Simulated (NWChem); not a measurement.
## NaF: geometry relaxation (part 1 of 3)

The run: geometry relaxation of NaF, SMILES [F][Na]. Method and program: SVWN5/aug-cc-pVDZ, RKS (NWChem 7.3.0).

The geometry comes from this level: PBE0-D4/def2-TZVP.

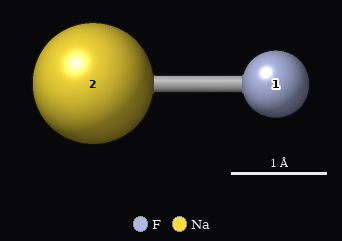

**Figure 1.** The structure as given in the input (ball-and-stick view, seen on its broad side; atoms are numbered from 1 in the order of the input). Sticks mark near contacts.

## Key numbers

```csv
quantity,value
outcome,converged
total energy,−260.707656 hartree
largest force,0.000 eV/Å
hardware,"1 thread of Intel Xeon (Granite Rapids), 16 GiB of memory available, shared host"
wall time,25 s
peak memory,0.11 GiB
```

## Input file
```
echo
START input
TITLE "FNa SVWN5"
memory stack 880 mb heap 220 mb global 1100 mb
charge 0

GEOMETRY
F    -0.804100    0.240100   -0.422400
Na    0.833600   -0.300300    0.426500
END

BASIS spherical bse
F library aug-cc-pVDZ
Na library aug-cc-pVDZ
END

DFT
xc slater vwn_5
grid fine
convergence energy 0.01
iterations 100
mulliken
print low
END

DRIVER
tight
maxiter 40
END

TASK dft optimize
```

Launch command:
```bash
nwchem input.nw > input.out
```

## Output
```
============================== echo of input deck ==============================
echo
START input
TITLE "FNa SVWN5"
memory stack 880 mb heap 220 mb global 1100 mb
charge 0

GEOMETRY
F    -0.804100    0.240100   -0.422400
Na    0.833600   -0.300300    0.426500
END

BASIS spherical bse
F library aug-cc-pVDZ
Na library aug-cc-pVDZ
END

DFT
xc slater vwn_5
grid fine
convergence energy 0.01
iterations 100
mulliken
print low
END

DRIVER
tight
maxiter 40
END

TASK dft optimize
================================================================================

             Northwest Computational Chemistry Package (NWChem) 7.3.0
             --------------------------------------------------------

           Job information
           ---------------

    nwchem branch   = 7.3.0
    use scalapack   = T
    input           = input.nw
    prefix          = input.
    data base       = ./input.db
    status          = startup
    nproc           =        1

           Memory information
           ------------------

    heap     =     28835840 doubles =      220.0 Mbytes
    stack    =    115343357 doubles =      880.0 Mbytes
    global   =    144179200 doubles =     1100.0 Mbytes (distinct from heap & stack)
    total    =    288358397 doubles =     2200.0 Mbytes
    verify   = yes
    hardfail = no

           Directory information
           ---------------------

  0 permanent = .
  0 scratch   = .

                                NWChem Input Module
                                -------------------

                                     FNa SVWN5
                                     ---------

 Scaling coordinates for geometry "geometry" by  1.889725989
 (inverse scale =  0.529177249)

 ORDER OF PRIMARY AXIS IS BEING SET TO 4
 C4V symmetry detected

          ------
          auto-z
          ------
  no constraints, skipping    0.0000000000000000
  no constraints, skipping    0.0000000000000000

                             Geometry "geometry" -> ""
                             -------------------------

 Output coordinates in angstroms (scale by  1.889725989 to convert to a.u.)

  No.       Tag          Charge          X              Y              Z
 ---- ---------------- ---------- -------------- -------------- --------------
    1 F                    9.0000     0.00000000     0.00000000    -1.05719166
    2 Na                  11.0000     0.00000000     0.00000000     0.86497500

      Atomic Mass
      -----------

      F                 18.998400
      Na                22.989800

 Effective nuclear repulsion energy (a.u.)      27.2549455797

            Nuclear Dipole moment (a.u.)
            ----------------------------
        X                 Y               Z
 ---------------- ---------------- ----------------
     0.0000000000     0.0000000000     0.0000000000

      Symmetry information
      --------------------

 Group name             C4v
 Group number             18
 Group order               8
 No. of unique centers     2

      Symmetry unique atoms

     1    2

                                Z-matrix (autoz)
                                --------

 Units are Angstrom for bonds and degrees for angles

      Type          Name      I     J     K     L     M      Value
      ----------- --------  ----- ----- ----- ----- ----- ----------
    1 Stretch                  1     2                       1.92217

            XYZ format geometry
            -------------------
     2
 geometry
 F                     0.00000000     0.00000000    -1.05719166
 Na                    0.00000000     0.00000000     0.86497500

 ==============================================================================
                                internuclear distances
 ------------------------------------------------------------------------------
       center one      |      center two      | atomic units |  angstroms
 ------------------------------------------------------------------------------
    2 Na               |   1 F                |     3.63237  |     1.92217
 ------------------------------------------------------------------------------
                         number of included internuclear distances:          1
 ==============================================================================

                      Basis "ao basis" -> "" (spherical)
                      -----
  [basis functions not shown]

 Summary of "ao basis" -> "" (spherical)
 ------------------------------------------------------------------------------
       Tag                 Description            Shells   Functions and Types
 ---------------- ------------------------------  ------  ---------------------
 F                        aug-cc-pVDZ                9       23   4s3p2d
 Na                       aug-cc-pVDZ               11       27   5s4p2d

                           NWChem Geometry Optimization
                           ----------------------------

                                     FNa SVWN5

  no constraints, skipping    0.0000000000000000
 maximum gradient threshold         (gmax) =   0.000015
 rms gradient threshold             (grms) =   0.000010
 maximum cartesian step threshold   (xmax) =   0.000060
 rms cartesian step threshold       (xrms) =   0.000040
 fixed trust radius                (trust) =   0.300000
 maximum step size to saddle      (sadstp) =   0.100000
 energy precision                  (eprec) =   5.0D-06
 maximum number of steps          (nptopt) =   40
 initial hessian option           (inhess) =    0
 line search option               (linopt) =    1
 hessian update option            (modupd) =    1
 saddle point option              (modsad) =    0
 initial eigen-mode to follow     (moddir) =    0
 initial variable to follow       (vardir) =    0
 follow first negative mode     (firstneg) =    T
 apply conjugacy                    (opcg) =    F
 source of zmatrix                         =   autoz

          -------------------
          Energy Minimization
          -------------------

 Names of Z-matrix variables
    1

 Variables with the same non-blank name are constrained to be equal

 Using diagonal initial Hessian
 Scaling for Hessian diagonals: bonds = 1.00  angles = 0.25  torsions = 0.10

          --------
          Step   0
          --------

                         Geometry "geometry" -> "geometry"
                         ---------------------------------

 Output coordinates in angstroms (scale by  1.889725989 to convert to a.u.)

  No.       Tag          Charge          X              Y              Z
 ---- ---------------- ---------- -------------- -------------- --------------
    1 F                    9.0000     0.00000000     0.00000000    -1.05719166
    2 Na                  11.0000     0.00000000     0.00000000     0.86497500

      Atomic Mass
      -----------

      F                 18.998400
      Na                22.989800

 Effective nuclear repulsion energy (a.u.)      27.2549455797

            Nuclear Dipole moment (a.u.)
            ----------------------------
        X                 Y               Z
 ---------------- ---------------- ----------------
     0.0000000000     0.0000000000     0.0000000000

      Symmetry information
      --------------------

 Group name             C4v
 Group number             18
 Group order               8
 No. of unique centers     2

      Symmetry unique atoms

     1    2

                                 NWChem DFT Module
                                 -----------------

                                     FNa SVWN5

  Caching 1-el integrals

 !! scf_movecs_sym_adapt:    8 vectors were symmetry contaminated

  Symmetry fudging

 !! scf_movecs_sym_adapt:    8 vectors were symmetry contaminated

   Time after variat. SCF:      0.4

     ---------------------------------------------
      Total Density - Mulliken Population Analysis
     ---------------------------------------------

    Atom       Charge   Shell Charges
 -----------   ------   -------------------------------------------------------
    1 F    9     9.95   2.00  0.94  1.03  0.00  3.66  2.21  0.11  0.00  0.00
    2 Na  11    10.05   2.00  2.00  0.02 -0.00  0.00  6.00  0.02 -0.00  0.00  0.01 -0.00
   Time prior to 1st pass:      0.4

           Memory utilization after 1st SCF pass:
           Heap Space remaining (MW):        0.00                 606
          Stack Space remaining (MW):      115.34           115342980

   convergence    iter        energy       DeltaE   RMS-Dens  Diis-err    time
 ---------------- ----- ----------------- --------- --------- ---------  ------
 d= 0,ls=0.0,diis     1   -260.5941877856 -2.88D+02  5.62D-02  1.11D+00     0.7
 d= 0,ls=0.5,diis     2   -251.9078718922  8.69D+00  1.35D-02  3.63D+01     0.9
 d= 0,ls=0.5,diis     3   -255.1630281303 -3.26D+00  1.06D-02  3.97D+01     1.2
 d= 0,ls=0.5,diis     4   -257.5239765243 -2.36D+00  1.43D-02  2.78D+01     1.5
 d= 0,ls=0.5,diis     5   -259.7391321293 -2.22D+00  1.33D-02  8.21D+00     1.8
 d= 0,ls=0.5,diis     6   -260.5826160172 -8.43D-01  5.63D-03  4.08D-01     2.1
 d= 0,ls=0.5,diis     7   -260.6697743393 -8.72D-02  3.26D-03  6.00D-02     2.4
  Resetting Diis
 d= 0,ls=0.5,diis     8   -260.6837763183 -1.40D-02  1.99D-03  7.14D-02     2.6
 d= 0,ls=0.5,diis     9   -260.6933831492 -9.61D-03  3.11D-03  4.70D-02     2.9
 d= 0,ls=0.5,diis    10   -260.6986387996 -5.26D-03  1.55D-03  6.76D-02     3.2
 d= 0,ls=0.5,diis    11   -260.7039723399 -5.33D-03  1.28D-03  1.96D-02     3.5
 d= 0,ls=0.5,diis    12   -260.7064049966 -2.43D-03  7.18D-04  1.37D-03     3.8
 d= 0,ls=0.5,diis    13   -260.7069826664 -5.78D-04  4.62D-04  4.65D-04     4.1
 d= 0,ls=0.5,diis    14   -260.7072429189 -2.60D-04  3.17D-04  4.25D-04     4.3
 d= 0,ls=0.5,diis    15   -260.7073912078 -1.48D-04  2.31D-04  3.84D-04     4.6
 d= 0,ls=0.5,diis    16   -260.7074887718 -9.76D-05  1.74D-04  2.67D-04     4.9
 d= 0,ls=0.5,diis    17   -260.7075499868 -6.12D-05  1.33D-04  1.78D-04     5.2
 d= 0,ls=0.5,diis    18   -260.7075871392 -3.72D-05  1.02D-04  1.28D-04     5.5
 d= 0,ls=0.5,diis    19   -260.7076111459 -2.40D-05  7.86D-05  8.40D-05     5.8
 d= 0,ls=0.5,diis    20   -260.7076259434 -1.48D-05  6.08D-05  5.57D-05     6.0
 d= 0,ls=0.5,diis    21   -260.7076351961 -9.25D-06  4.73D-05  3.65D-05     6.3
 d= 0,ls=0.5,diis    22   -260.7076410055 -5.81D-06  3.69D-05  2.35D-05     6.6
 d= 0,ls=0.5,diis    23   -260.7076446431 -3.64D-06  2.90D-05  1.49D-05     6.9
 d= 0,ls=0.5,diis    24   -260.7076469144 -2.27D-06  2.28D-05  9.53D-06     7.2
 d= 0,ls=0.5,diis    25   -260.7076483368 -1.42D-06  1.80D-05  6.06D-06     7.4
 d= 0,ls=0.5,diis    26   -260.7076492328 -8.96D-07  1.42D-05  3.81D-06     7.7
 d= 0,ls=0.5,diis    27   -260.7076497934 -5.61D-07  1.13D-05  2.41D-06     8.0
 d= 0,ls=0.5,diis    28   -260.7076501447 -3.51D-07  8.91D-06  1.52D-06     8.3

         Total DFT energy =     -260.707650365401
      One electron energy =     -423.396194277191
           Coulomb energy =      158.898967572252
    Exchange-Corr. energy =      -23.465369240190
 Nuclear repulsion energy =       27.254945579729

 Numeric. integr. density =       19.999889676870

     Total iterative time =      8.2s

                  Occupations of the irreducible representations
                  ----------------------------------------------

                     irrep           alpha         beta
                     --------     --------     --------
                     a1                6.0          6.0
                     a2                0.0          0.0
                     b1                0.0          0.0
                     b2                0.0          0.0
                     e                 4.0          4.0

     ---------------------------------------------
      Total Density - Mulliken Population Analysis
     ---------------------------------------------

    Atom       Charge   Shell Charges
 -----------   ------   -------------------------------------------------------
    1 F    9     9.93   2.01  0.87  1.03  0.13  3.29  2.10  0.50  0.00  0.00
    2 Na  11    10.07   2.00  1.94  0.05 -0.01  0.00  6.01  0.04 -0.01  0.00  0.07 -0.03

     -------------------------------------------
      Total Density - Lowdin Population Analysis
     -------------------------------------------

    Atom       Charge   Shell Charges
 -----------   ------   -------------------------------------------------------
    1 F    9     9.72   1.92  0.91  0.85  0.19  3.16  2.13  0.53  0.00  0.02
    2 Na  11    10.28   2.00  1.83  0.11  0.04  0.00  5.94  0.14  0.02  0.00  0.16  0.05

                         DFT ENERGY GRADIENTS

    atom               coordinates                        gradient
                 x          y          z           x          y          z
   1 F       0.000000   0.000000  -1.997803    0.000000   0.000000  -0.001080
   2 Na      0.000000   0.000000   1.634566    0.000000   0.000000   0.001080

  no constraints, skipping    0.0000000000000000

@ ---- ---------------- -------- -------- -------- -------- -------- --------
@    0    -260.70765037  0.0D+00  0.00108  0.00108  0.00000  0.00000     10.9

                                Z-matrix (autoz)
                                --------

 Units are Angstrom for bonds and degrees for angles

      Type          Name      I     J     K     L     M      Value     Gradient
      ----------- --------  ----- ----- ----- ----- ----- ---------- ----------
    1 Stretch                  1     2                       1.92217    0.00108

  no constraints, skipping    0.0000000000000000
  no constraints, skipping    0.0000000000000000
  no constraints, skipping    0.0000000000000000

                                 NWChem DFT Module
                                 -----------------

                                     FNa SVWN5

  Caching 1-el integrals
   Time after variat. SCF:     10.9

     ---------------------------------------------
      Total Density - Mulliken Population Analysis
     ---------------------------------------------

    Atom       Charge   Shell Charges
 -----------   ------   -------------------------------------------------------
    1 F    9     9.93   2.01  0.87  1.03  0.13  3.29  2.10  0.50  0.00  0.00
    2 Na  11    10.07   2.00  1.94  0.05 -0.01  0.00  6.01  0.04 -0.01  0.00  0.07 -0.03
   Time prior to 1st pass:     10.9

           Memory utilization after 1st SCF pass:
           Heap Space remaining (MW):        0.00                 606
          Stack Space remaining (MW):      115.34           115342980

   convergence    iter        energy       DeltaE   RMS-Dens  Diis-err    time
 ---------------- ----- ----------------- --------- --------- ---------  ------
 d= 0,ls=0.0,diis     1   -260.7076519491 -2.88D+02  6.11D-05  1.83D-06    11.2
 d= 0,ls=0.0,diis     2   -260.7076510955  8.54D-07  2.58D-05  1.44D-05    11.5
 d= 0,ls=0.0,diis     3   -260.7076524047 -1.31D-06  6.51D-06  1.71D-07    11.8

         Total DFT energy =     -260.707652404736
      One electron energy =     -423.425597160156
           Coulomb energy =      158.916982867617
    Exchange-Corr. energy =      -23.466123744156
 Nuclear repulsion energy =       27.267085631959

 Numeric. integr. density =       19.999889947478

     Total iterative time =      0.9s

                  Occupations of the irreducible representations
                  ----------------------------------------------

                     irrep           alpha         beta
                     --------     --------     --------
                     a1                6.0          6.0
                     a2                0.0          0.0
                     b1                0.0          0.0
                     b2                0.0          0.0
                     e                 4.0          4.0

     ---------------------------------------------
      Total Density - Mulliken Population Analysis
     ---------------------------------------------

    Atom       Charge   Shell Charges
 -----------   ------   -------------------------------------------------------
    1 F    9     9.93   2.01  0.87  1.03  0.13  3.29  2.10  0.50  0.00  0.00
    2 Na  11    10.07   2.00  1.94  0.05 -0.01  0.00  6.01  0.04 -0.01  0.00  0.07 -0.03

     -------------------------------------------
      Total Density - Lowdin Population Analysis
     -------------------------------------------
```
